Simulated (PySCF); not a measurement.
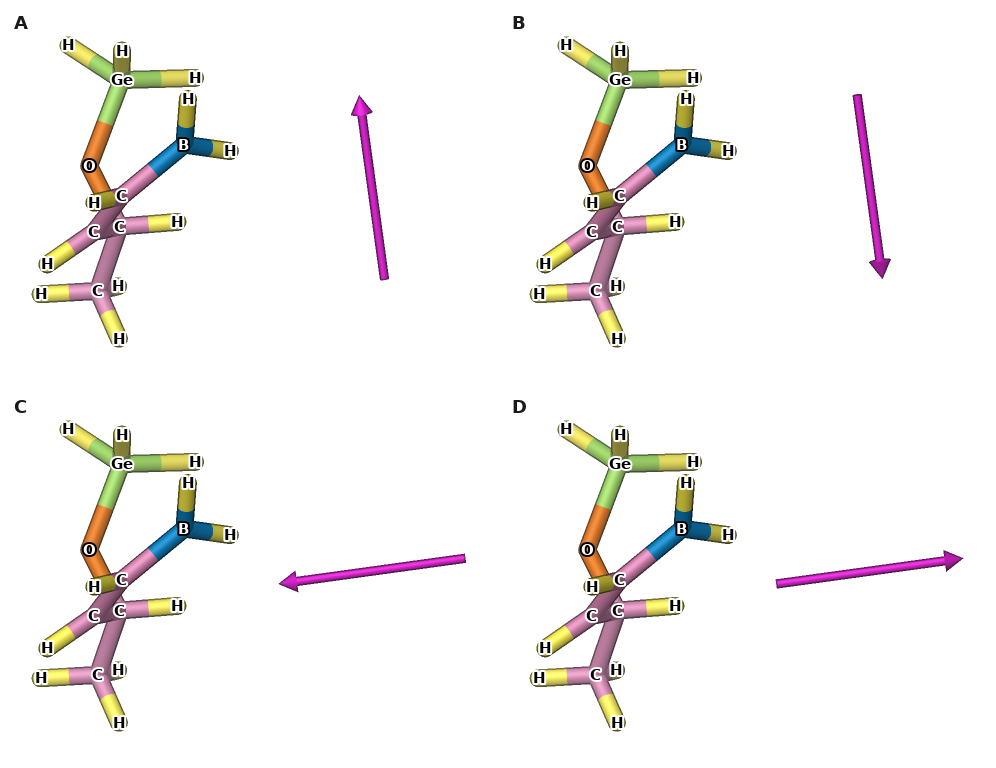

The same molecule four times, each with an arrow. The computed structure is the end point of a GFN2-xTB optimisation. No frequency run is at hand to confirm it as a minimum. Properties computed with B3LYP/def2-SVPD, gas phase (PySCF 2.14.0).

Which arrow points along the dipole moment, from the negative to the positive end?

B. The dipole moment is 0.51 D.

The geometry is semi-empirical. Around B, Ge such bond lengths and angles can be off by a tenth of an ångström or more and by several degrees, and values that hang on the shape move with them.

Run time: the TDDFT B3LYP/def2-SVPD run behind this (18 atoms in its input) took 2.1 min (wall time) on one thread of Arm Neoverse N1, with a peak memory of 0.97 GiB. The host was shared with other jobs.
